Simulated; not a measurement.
Run report: SnH5ClO2, geometry relaxation

- system: SnH5ClO2
- method: RKS LDA/def2-SVP

The input holds or restrains some coordinates. It belongs to a series of runs on one base structure; here: pulled along the bonds that form and break, towards end B. Figures and captions count atoms from 1; the log counts them from 0 in places.

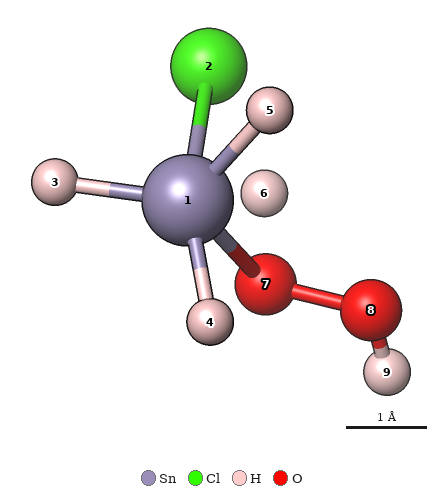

Figure 1. The input geometry (ball-and-stick view, seen at a tilt; atoms are numbered from 1 in the order of the input). Sticks mark near contacts. Bond lengths as drawn: Cl–Sn 2.82 Å, H–O 0.97 Å, H–Sn 1.69 to 1.71 Å, O–O 1.41 Å and O–Sn 2.40 Å.

### The input
```yaml
crystal:
  periodic: [false, false, false]
  atoms:
    - { symbol: Sn, position_ang: [-0.4356, 0.1666, -1.2064] }
    - { symbol: Cl, position_ang: [2.1931, -0.7117, -0.6952] }
    - { symbol: H, position_ang: [-0.5067, -1.1561, -2.2596] }
    - { symbol: H, position_ang: [-1.9963, 0.5089, -0.6051] }
    - { symbol: H, position_ang: [0.3242, 1.6338, -1.5682] }
    - { symbol: H, position_ang: [1.1792, -0.6864, 0.7333] }
    - { symbol: O, position_ang: [-0.046, -0.5582, 1.0467] }
    - { symbol: O, position_ang: [-0.2087, 0.5838, 1.8533] }
    - { symbol: H, position_ang: [-0.5032, 0.2193, 2.7013] }
basis:
  gaussian: { orbitals: def2-SVP }
hamiltonian:
  xc: lda
relax:
  f_tol: 0.15
  max_steps: 25
  restrain:
    - { distance: [0, 6], at: 2.05, k: 30.0 }
    - { distance: [5, 1], at: 1.33, k: 30.0 }
    - { distance: [0, 1], at: 3.71, k: 30.0 }
    - { distance: [5, 6], at: 2.27, k: 30.0 }
output:
  orbitals: {}
```

Run on 2 threads of Arm Neoverse V1, 24 GiB of memory available, shared host.

Command:
```bash
dft run input.yaml --threads 2 --pin off --max-ram 3072MiB --backend cpu --events-out ev --progress --plain --runs-dir out
```

### What the program printed
```
The last accepted step is kept in [file] (removed where the run ends without a failure and the disk answers)
Engine: dft, aarch64-unknown-linux-gnu
Functional definition: SPW92
  exchange = slater_x
  correlation = pw_c
1062 factors; their error is unknown
mean field evaluation 1: about -22435.9305 eV, gradient 4.1e1 eV
mean field evaluation 2: about -22420.8641 eV, gradient 9.0e1 eV
mean field evaluation 4: about -22438.8791 eV, gradient 1.2e1 eV
mean field evaluation 8: about -22439.1829 eV, gradient 2.9e-1 eV
mean field evaluation 16: about -22439.1522 eV, gradient 2.3e-4 eV
mean field -22439.15219300 eV, -824.6236332891 hartree, gradient 6.9e-5 eV, S^2 0.000000; 0 other end points of the search recorded, 0 dependent functions left out
the calculation of the forces begins
reference -22439.15223020 eV, -824.6236346563 hartree; 30, 30 occupied and 67, 67 virtual orbitals, 1062 factors
relax step   1: F+E_penalty+E_count = -22439.15219300 eV  Δ(F+E_penalty+E_count) = +0.000e0 eV  max|allowed force component| = 1.961e0 eV/Å  E_restraint = 31.38695396 eV  max|allowed force component, restraints' pulls added| = 3.459e1 eV/Å  Δτ_max = 0.0000 Å  (27 SCF iters, accepted)
  distance Sn 0 - O 6 = 2.3987 Å
  distance H 5 - Cl 1 = 1.7519 Å
  distance Sn 0 - Cl 1 = 2.8183 Å
  distance H 5 - O 6 = 1.2711 Å
these checks for a lower state are left out or cut short: starts, cluster_reference, orbital_swaps, neighbouring_geometries, increment
1062 factors; their error is unknown
mean field -22438.63323566 eV, -824.6045619585 hartree, gradient 2.1e-5 eV, S^2 0.000000; 0 other end points of the search recorded, 0 dependent functions left out
[... from here on the field's lines of each further geometry are left out, up to the last ...]
relax step   2: F+E_penalty+E_count = -22438.63323566 eV  Δ(F+E_penalty+E_count) = +5.190e-1 eV  max|allowed force component| = 2.985e0 eV/Å  E_restraint = 14.23783595 eV  max|allowed force component, restraints' pulls added| = 2.437e1 eV/Å  Δτ_max = 0.1949 Å  (33 SCF iters, accepted)
relax step   3: F+E_penalty+E_count = -22438.43753909 eV  Δ(F+E_penalty+E_count) = +1.957e-1 eV  max|allowed force component| = 3.834e0 eV/Å  E_restraint = 4.82290088 eV  max|allowed force component, restraints' pulls added| = 1.251e1 eV/Å  Δτ_max = 0.1949 Å  (33 SCF iters, accepted)
relax step   4: F+E_penalty+E_count = -22438.60029834 eV  Δ(F+E_penalty+E_count) = -1.628e-1 eV  max|allowed force component| = 2.428e0 eV/Å  E_restraint = 0.39929297 eV  max|allowed force component, restraints' pulls added| = 3.912e0 eV/Å  Δτ_max = 0.1943 Å  (33 SCF iters, accepted)
relax step   5: F+E_penalty+E_count = -22438.98906195 eV  Δ(F+E_penalty+E_count) = -3.888e-1 eV  max|allowed force component| = 8.707e-1 eV/Å  E_restraint = 0.02241832 eV  max|allowed force component, restraints' pulls added| = 8.536e-1 eV/Å  Δτ_max = 0.1945 Å  (28 SCF iters, accepted)
relax step   6: F+E_penalty+E_count = -22439.11608537 eV  Δ(F+E_penalty+E_count) = -1.270e-1 eV  max|allowed force component| = 4.063e-1 eV/Å  E_restraint = 0.00819379 eV  max|allowed force component, restraints' pulls added| = 4.772e-1 eV/Å  Δτ_max = 0.1928 Å  (31 SCF iters, accepted)
relax step   7: F+E_penalty+E_count = -22439.13420494 eV  Δ(F+E_penalty+E_count) = -1.812e-2 eV  max|allowed force component| = 5.202e-1 eV/Å  E_restraint = 0.00519353 eV  max|allowed force component, restraints' pulls added| = 5.202e-1 eV/Å  Δτ_max = 0.1532 Å  (28 SCF iters, accepted)
relax step   8: F+E_penalty+E_count = -22439.14042096 eV  Δ(F+E_penalty+E_count) = -6.216e-3 eV  max|allowed force component| = 5.674e-1 eV/Å  E_restraint = 0.00349276 eV  max|allowed force component, restraints' pulls added| = 5.674e-1 eV/Å  Δτ_max = 0.1251 Å  (28 SCF iters, accepted)
relax step   9: F+E_penalty+E_count = -22439.14643470 eV  Δ(F+E_penalty+E_count) = -6.014e-3 eV  max|allowed force component| = 2.819e-1 eV/Å  E_restraint = 0.00454855 eV  max|allowed force component, restraints' pulls added| = 1.151e-1 eV/Å  Δτ_max = 0.1456 Å  (29 SCF iters, accepted)
relax step  10: F+E_penalty+E_count = -22439.11465131 eV  Δ(F+E_penalty+E_count) = +3.178e-2 eV  max|allowed force component| = 1.043e0 eV/Å  E_restraint = 0.01679166 eV  max|allowed force component, restraints' pulls added| = 1.848e0 eV/Å  Δτ_max = 0.1948 Å  (31 SCF iters, rejected (line search))
relax step  11: F+E_penalty+E_count = -22439.14928754 eV  Δ(F+E_penalty+E_count) = -2.853e-3 eV  max|allowed force component| = 3.930e-1 eV/Å  E_restraint = 0.00263495 eV  max|allowed force component, restraints' pulls added| = 3.739e-1 eV/Å  Δτ_max = 0.0942 Å  (28 SCF iters, accepted)
the calculation of the forces begins
reference -22439.15365236 eV, -824.6236869195 hartree; 30, 30 occupied and 67, 67 virtual orbitals, 1062 factors
relax step  12: F+E_penalty+E_count = -22439.15361479 eV  Δ(F+E_penalty+E_count) = -4.327e-3 eV  max|allowed force component| = 3.638e-1 eV/Å  E_restraint = 0.00428591 eV  max|allowed force component, restraints' pulls added| = 4.795e-2 eV/Å  Δτ_max = 0.0262 Å  (26 SCF iters, accepted)
```

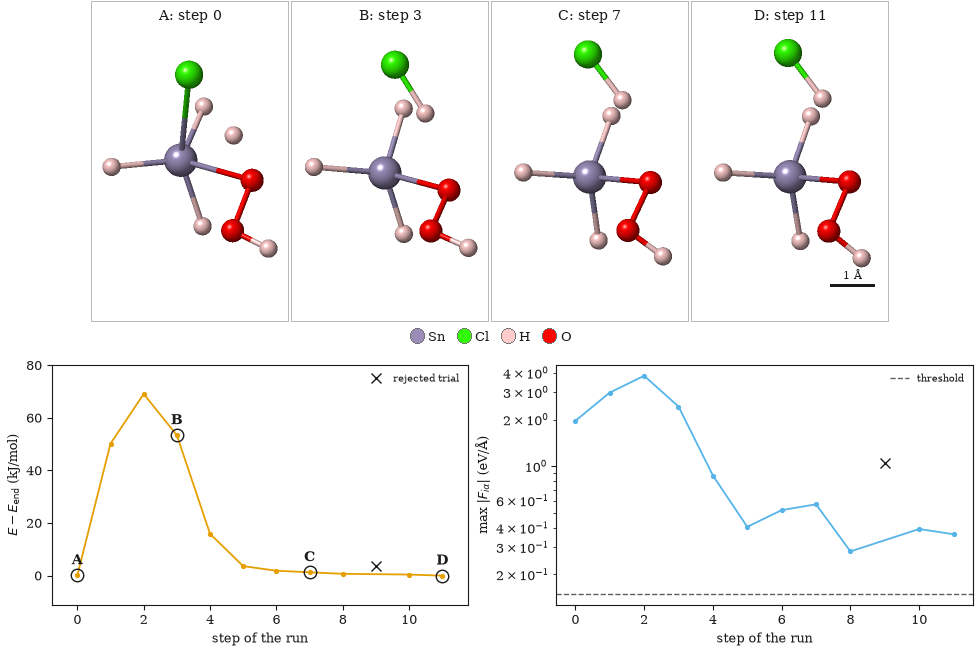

Figure 2. Frames of the restrained relaxation (ball-and-stick view, seen at a tilt) above the curves, on which the letters mark them (the first geometry is step 0 here and step 1 in the log).

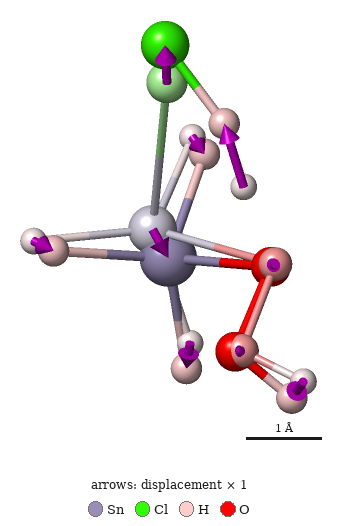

Figure 3. Start (faint) and end (solid) with the displacements as pink arrows, at true length (ball-and-stick view, seen at a tilt). The two geometries are laid on each other by the best rigid fit. The atom that moves furthest after the best rigid fit is H6 (0.92 Å). Largest moves by element: H 0.92 Å, Cl 0.62 Å, Sn 0.43 Å, O 0.18 Å. Among the contacts that change: Sn1–Cl2 2.818 → 3.707 Å, Cl2–H6 1.752 → 1.321 Å, Sn1–O7 2.399 → 2.046 Å, O7–O8 1.408 → 1.436 Å. New bonds form: Cl2–H6 (1.75 → 1.32 Å). Among the angles that change: H4–Sn1–O7 83.0° → 102.9°, H3–Sn1–H5 124.3° → 115.8°, H3–Sn1–O7 110.8° → 103.9°. After 11 geometry steps the energy has fallen by 0.14 kJ/mol. Largest force component: 2 eV/Å at the start, 0.36 eV/Å at the end. The line search rejected the trial step at point 9 (counted from 0) and went back. (Atoms are counted from 1 in the order of the input.)

```
  distance Sn 0 - O 6 = 2.0460 Å
  distance H 5 - Cl 1 = 1.3209 Å
  distance Sn 0 - Cl 1 = 3.7071 Å
  distance H 5 - O 6 = 2.2566 Å
1062 factors; their error is unknown
mean field -22439.15361479 eV, -824.6236855390 hartree, gradient 1.5e-5 eV, S^2 0.000000; 1 other end points of the search recorded, 0 dependent functions left out
the calculation of the forces begins
reference -22439.15365236 eV, -824.6236869195 hartree; 30, 30 occupied and 67, 67 virtual orbitals, 1062 factors
Total energy: -22439.15365236 eV, -824.6236869195 hartree
Atom 0 at    -0.733068     0.214426    -0.907247 Å, force     0.096241    -0.048618     0.127497 eV/Å
Atom 1 at     2.794136    -0.902235    -0.673594 Å, force    -0.253513     0.020526     0.216519 eV/Å
Atom 2 at    -0.574811    -1.130224    -1.957565 Å, force     0.000118     0.002958     0.006303 eV/Å
Atom 3 at    -2.362951     0.693178    -0.644416 Å, force     0.002250     0.001624    -0.010340 eV/Å
Atom 4 at     0.306852     1.531368    -1.225788 Å, force    -0.000971     0.005900    -0.011714 eV/Å
Atom 5 at     1.979184    -0.907002     0.365943 Å, force    -0.214131     0.073594    -0.116835 eV/Å
Atom 6 at    -0.174368    -0.520730     0.918551 Å, force     0.363776    -0.025005    -0.157220 eV/Å
Atom 7 at    -0.263553     0.646744     1.750041 Å, force    -0.001163    -0.018744    -0.032933 eV/Å
Atom 8 at    -0.971420     0.374475     2.374175 Å, force     0.007391    -0.012234    -0.021278 eV/Å
Dipole moment:    -0.563956     0.102062     0.026862 e Å
```

### Trajectory as extended XYZ (Å, eV, eV/Å), 12 frames, from step=1 to step=12
```
9
Properties=species:S:1:pos:R:3:forces:R:3 step=1 energy=-22439.15219
Sn   -0.4356    0.1666   -1.2064    0.7304  -0.5043   1.1595
Cl    2.1931   -0.7117   -0.6952   -0.9669   0.1198   0.7869
H    -0.5067   -1.1561   -2.2596   -0.0052  -0.1050  -0.2329
H    -1.9963    0.5089   -0.6051   -0.2542   0.0318   0.1777
H     0.3242    1.6338   -1.5682    0.1020   0.1709  -0.1506
H     1.1792   -0.6864    0.7333   -1.6173   0.2881  -0.3055
O    -0.0460   -0.5582    1.0467    1.9613  -0.1096  -1.2366
O    -0.2087    0.5838    1.8533    0.2933   0.5727  -0.6154
H    -0.5032    0.2193    2.7013   -0.2432  -0.4643   0.4169
9
Properties=species:S:1:pos:R:3:forces:R:3 step=2 energy=-22438.63324
Sn   -0.5836    0.1957   -1.1603    2.9852  -0.8214   0.3456
Cl    2.3296   -0.7721   -0.5929   -1.3704   0.1684   1.5038
H    -0.5080   -1.1537   -2.2590   -0.0023   0.3530   0.3217
H    -2.0127    0.5123   -0.5981   -2.5442   0.6125   0.7417
H     0.3218    1.6318   -1.5683   -0.2223  -0.4558   0.1231
H     1.3465   -0.7014    0.6346   -0.3169  -0.0644  -1.3836
O    -0.1793   -0.5205    0.9898    1.6819  -0.1771  -1.3554
O    -0.2092    0.5925    1.8526    0.0152   0.7530  -0.3709
H    -0.5050    0.2154    2.7017   -0.2261  -0.3682   0.0739
9
Properties=species:S:1:pos:R:3:forces:R:3 step=3 energy=-22438.43754
Sn   -0.6676    0.2116   -1.1293    3.8336  -0.8216  -0.0808
Cl    2.4318   -0.8122   -0.5228   -1.0261   0.1394   1.1890
H    -0.5077   -1.1463   -2.2508   -0.0485   0.5281   0.5887
H    -2.0583    0.5237   -0.5866   -3.5593   0.9121   0.8380
H     0.3171    1.6217   -1.5646   -0.3886  -0.6580   0.2288
H     1.5251   -0.7313    0.5625    0.1179  -0.1116  -1.1430
O    -0.3213   -0.4819    0.9421    1.2412  -0.4542  -1.1154
O    -0.2115    0.6024    1.8501    0.0120   0.7352  -0.2953
H    -0.5077    0.2125    2.6995   -0.1822  -0.2694  -0.2100
9
Properties=species:S:1:pos:R:3:forces:R:3 step=4 energy=-22438.60030
Sn   -0.7390    0.2343   -1.0942    2.4280  -0.3623  -0.0846
Cl    2.5987   -0.8679   -0.4469   -0.1389   0.0541   0.0592
H    -0.5116   -1.1170   -2.2127   -0.1168   0.4655   0.6221
H    -2.1951    0.5633   -0.5748   -2.3320   0.6942   0.1380
H     0.2950    1.5890   -1.5504   -0.3642  -0.4830   0.2399
H     1.7090   -0.7786    0.5212   -0.4316   0.0084  -0.0200
O    -0.4309   -0.4426    0.8657    1.0712  -0.4787   0.0080
O    -0.2135    0.6150    1.8223   -0.0399   0.2571  -0.4192
H    -0.5125    0.2044    2.6699   -0.0757  -0.1553  -0.5434
9
Properties=species:S:1:pos:R:3:forces:R:3 step=5 energy=-22438.98906
Sn   -0.7547    0.2547   -1.0259    0.2737  -0.2396   0.3258
Cl    2.7054   -0.8976   -0.4303   -0.0093   0.0479  -0.0759
H    -0.5322   -1.0666   -2.1052   -0.0671   0.0042   0.1955
H    -2.3539    0.6399   -0.6570   -0.4360   0.2506  -0.2002
H     0.2584    1.5532   -1.5015   -0.0033   0.0124   0.2070
H     1.8152   -0.8160    0.5247   -0.4955   0.0125   0.0952
O    -0.3820   -0.5045    0.8505    0.8707  -0.0289  -0.0737
O    -0.2319    0.6224    1.7465   -0.1316  -0.1301  -0.0541
H    -0.5242    0.2145    2.5982   -0.0015   0.0709  -0.4197
9
Properties=species:S:1:pos:R:3:forces:R:3 step=6 energy=-22439.11609
Sn   -0.7726    0.2287   -0.9622    0.0846  -0.0184   0.1346
Cl    2.7623   -0.8521   -0.5418   -0.2601   0.0002   0.2568
H    -0.5821   -1.1363   -1.9851    0.0012   0.0409   0.0467
H    -2.4119    0.7363   -0.7943    0.0740  -0.0495   0.0333
H     0.2647    1.5566   -1.3088   -0.0387  -0.1317   0.0819
H     1.9222   -0.9088    0.4786   -0.2111   0.0875  -0.2404
O    -0.2634   -0.5418    0.8682    0.3744   0.3787  -0.0297
O    -0.2867    0.6515    1.7025   -0.0478  -0.4063   0.0204
H    -0.6326    0.2659    2.5428    0.0236   0.0986  -0.3036
9
Properties=species:S:1:pos:R:3:forces:R:3 step=7 energy=-22439.13420
Sn   -0.7512    0.2246   -0.9350    0.0290  -0.0467   0.1005
Cl    2.7868   -0.8606   -0.6025   -0.2600   0.0039   0.2146
H    -0.5660   -1.1372   -1.9572    0.0057   0.0000   0.0013
H    -2.3900    0.7151   -0.7427    0.0485  -0.0137   0.0108
H     0.2955    1.5389   -1.2689   -0.0139  -0.0526   0.0496
H     1.9248   -0.9162    0.3976   -0.2125   0.0853  -0.1383
O    -0.2418   -0.5357    0.8943    0.4150   0.2186  -0.1069
O    -0.2843    0.6605    1.7111   -0.2589  -0.4288   0.3886
H    -0.7737    0.3105    2.5033    0.2471   0.2340  -0.5202
9
Properties=species:S:1:pos:R:3:forces:R:3 step=8 energy=-22439.14042
Sn   -0.7469    0.2192   -0.9198    0.0778  -0.0708   0.1134
Cl    2.7866   -0.8812   -0.6469   -0.2519   0.0221   0.2130
H    -0.5606   -1.1414   -1.9425   -0.0082   0.0033  -0.0218
H    -2.3819    0.7086   -0.7107    0.0195  -0.0030   0.0034
H     0.3100    1.5274   -1.2235   -0.0065  -0.0091   0.0027
H     1.9446   -0.8921    0.3709   -0.2153   0.0554  -0.1212
O    -0.2218   -0.5378    0.9050    0.4244   0.1136  -0.1439
O    -0.2527    0.6506    1.7244   -0.5116  -0.4007   0.5218
H    -0.8773    0.3466    2.4431    0.4718   0.2893  -0.5674
9
Properties=species:S:1:pos:R:3:forces:R:3 step=9 energy=-22439.14643
Sn   -0.7290    0.2121   -0.8885    0.0938  -0.0480   0.0711
Cl    2.8206   -0.8373   -0.6767   -0.2819  -0.0425   0.1935
H    -0.5619   -1.1409   -1.9292    0.0028   0.0052   0.0125
H    -2.3657    0.6952   -0.6650    0.0304  -0.0206   0.0284
H     0.3125    1.5248   -1.2102    0.0058   0.0238  -0.0150
H     1.9480   -0.9960    0.3019   -0.1571   0.1691  -0.0531
O    -0.1623   -0.5145    0.9382    0.2421  -0.0377  -0.1757
O    -0.2697    0.6588    1.7591    0.0634   0.0055  -0.0467
H    -0.9926    0.3978    2.3704    0.0007  -0.0547  -0.0153
9
Properties=species:S:1:pos:R:3:forces:R:3 step=10 energy=-22439.11465 accepted=F
Sn   -0.7345    0.2180   -0.9037    0.1754  -0.1151   0.0734
Cl    2.7743   -0.9592   -0.7164   -0.7834   0.1596   1.0430
H    -0.5652   -1.1321   -1.9486   -0.0095   0.0392   0.0107
H    -2.3638    0.6980   -0.6604   -0.0369   0.0080   0.0175
H     0.3045    1.5405   -1.2138   -0.0097  -0.0202  -0.0025
H     2.0038   -0.8375    0.4006    0.2895  -0.0906  -0.9586
O    -0.1780   -0.5285    0.9195    0.3917  -0.0479  -0.2249
O    -0.2635    0.6330    1.7536    0.0603   0.1098  -0.0198
H    -0.9778    0.3678    2.3693   -0.0772  -0.0428   0.0611
9
Properties=species:S:1:pos:R:3:forces:R:3 step=11 energy=-22439.14929
Sn   -0.7322    0.2177   -0.8977    0.1119  -0.0903   0.0810
Cl    2.7983   -0.8930   -0.6877   -0.3930   0.0101   0.3858
H    -0.5621   -1.1358   -1.9354   -0.0055   0.0115  -0.0074
H    -2.3661    0.6953   -0.6584    0.0056  -0.0004   0.0116
H     0.3082    1.5343   -1.2158   -0.0012   0.0036  -0.0025
H     1.9698   -0.9189    0.3515   -0.0751   0.0861  -0.2743
O    -0.1777   -0.5249    0.9263    0.3606  -0.1022  -0.2665
O    -0.2597    0.6422    1.7512    0.0341   0.1013   0.0338
H    -0.9785    0.3832    2.3661   -0.0375  -0.0198   0.0384
9
Properties=species:S:1:pos:R:3:forces:R:3 step=12 energy=-22439.15361
Sn   -0.7331    0.2144   -0.9072    0.0962  -0.0486   0.1275
Cl    2.7941   -0.9022   -0.6736   -0.2535   0.0205   0.2165
H    -0.5748   -1.1302   -1.9576    0.0001   0.0030   0.0063
H    -2.3630    0.6932   -0.6444    0.0022   0.0016  -0.0103
H     0.3069    1.5314   -1.2258   -0.0010   0.0059  -0.0117
H     1.9792   -0.9070    0.3659   -0.2141   0.0736  -0.1168
O    -0.1744   -0.5207    0.9186    0.3638  -0.0250  -0.1572
O    -0.2636    0.6467    1.7500   -0.0012  -0.0187  -0.0329
H    -0.9714    0.3745    2.3742    0.0074  -0.0122  -0.0213
```

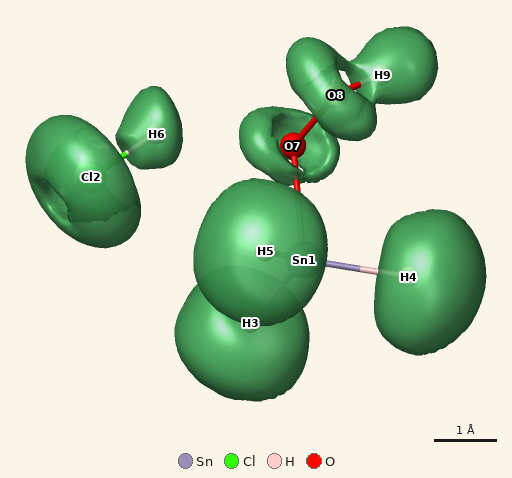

Figure 4. Isosurface of the electron localisation function at 0.85 (green), seen face on. Only the valence region is drawn (cores and ρ < 0.01 e/Å³ removed). O–O (1.44 Å): the ELF peaks at about 0.75 between the atoms (a covalent bond).

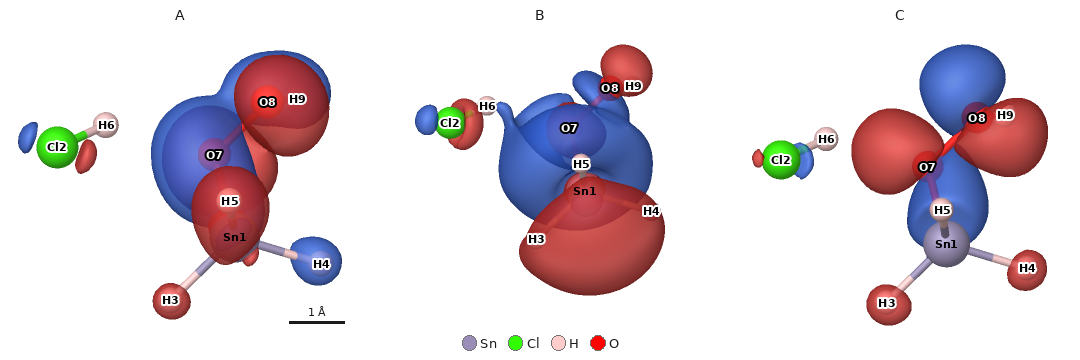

Figure 5. Three frontier orbitals at ±0.08 Å⁻³ᐟ² (red and blue are the two phases). A is the HOMO−1 (−6.68 eV). It lies mainly on O7 (55 %), O8 (25 %) and Sn1 (10 %); π-antibonding (π*) across O7–O8. C is the HOMO (−5.79 eV). Its weight (Hirshfeld) is mainly on O8 (45 %) and O7 (40 %); π-antibonding (π*) across O8–O7. B is the LUMO (−1.70 eV). It lies mainly on Sn1 (55 %), O7 (20 %) and O8 (10 %). The HOMO–LUMO gap is 4.09 eV between the orbital energies.

### Summary

```json
{"quantity": "outcome", "value": "converged under the restraints of the input"}
{"quantity": "total energy", "value": "−22439.1537 eV"}
{"quantity": "mean-field energy", "value": "−22439.1537 eV"}
{"quantity": "largest force (length of the vector) at the end, held atoms and coordinates included", "value": "0.397 eV/Å"}
{"quantity": "wall time", "value": "15 s (CPU time 28 s)"}
{"quantity": "peak memory", "value": "0.13 GiB"}
```
